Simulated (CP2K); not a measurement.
# Cyclopentanone: bond lengths and angles

Cyclopentanone (C₅H₈O), its geometry optimised with PBE in CP2K. Hydrogen atoms carry no label.

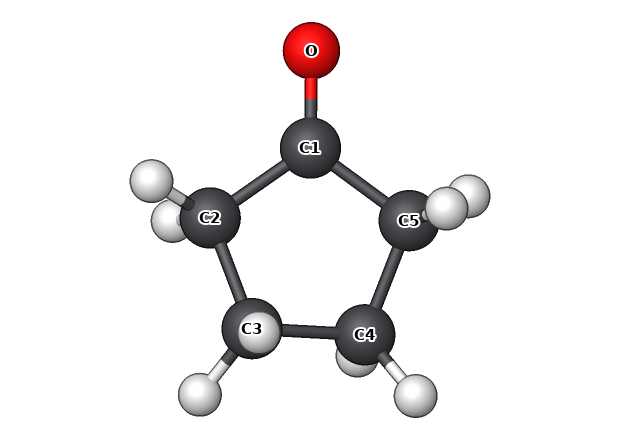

The atoms other than hydrogen don't lie in one plane. Among the bonds without hydrogen the shortest is an O–C bond with 1.220 Å, the longest a C–C bond with 1.546 Å.

```
 bond  length (Å)
 O–C1       1.220
C1–C2       1.531
C1–C5       1.531
C2–C3       1.536
C3–C4       1.546
C4–C5       1.535
```

| angle | degrees |
| --- | --- |
| O–C1–C2 | 125.7 |
| O–C1–C5 | 125.8 |
| C2–C1–C5 | 108.5 |
| C1–C2–C3 | 104.9 |
| C2–C3–C4 | 104.0 |
| C3–C4–C5 | 104.1 |
| C1–C5–C4 | 104.8 |

Cost of the run (CP2K, relaxation, PBE, C5H8O, 14 atoms, basis TZV2P-MOLOPT): 3.9 min of wall time on 2 threads of Arm Neoverse V1, shared host.
